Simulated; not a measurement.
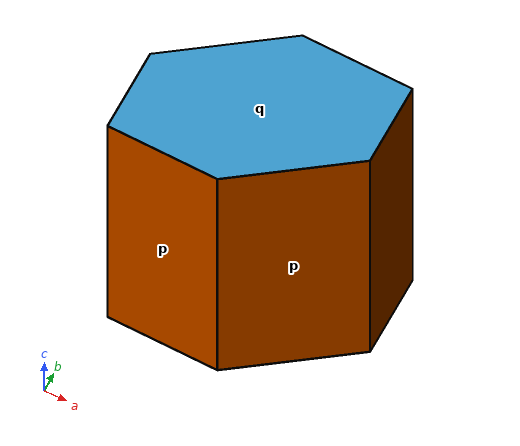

BFDH (Bravais–Friedel–Donnay–Harker) growth shape, computed from the cell and space group alone: each face lies at a distance from the centre proportional to 1/d(hkl), with d taken for the first order that the space group does not extinguish. It ignores bonding, solvent and kinetics. Faces of one form share a colour. Cell of AcCoGe: space group P-6m2 (No. 187), a = 4.110 Å, b = 4.110 Å, c = 4.475 Å, α = 90.00°, β = 90.00°, γ = 120.00°. Source: the geometry relaxed at fixed volume with the program, DFT PBEsol, scalar-relativistic, plane waves, PAW; the starting structure was generated, so it need not be a known form of this composition. Forms under 0.4 % of the area are left out. Forms are taken in the Laue class: a face and its opposite count as one form.

### Give the Miller indices of each colour.

orange (p): {100} (d = 3.56 Å, 61 % of the area); blue (q): {001} (d = 4.48 Å, 39 % of the area).

Cost: the PBEsol fixed-volume relaxation behind this (3 atoms in its input) took 36 s of wall time on 4 threads of Arm Neoverse V2, with a peak memory of 0.79 GiB. The host was shared, so the time is rough. The program was a development build.
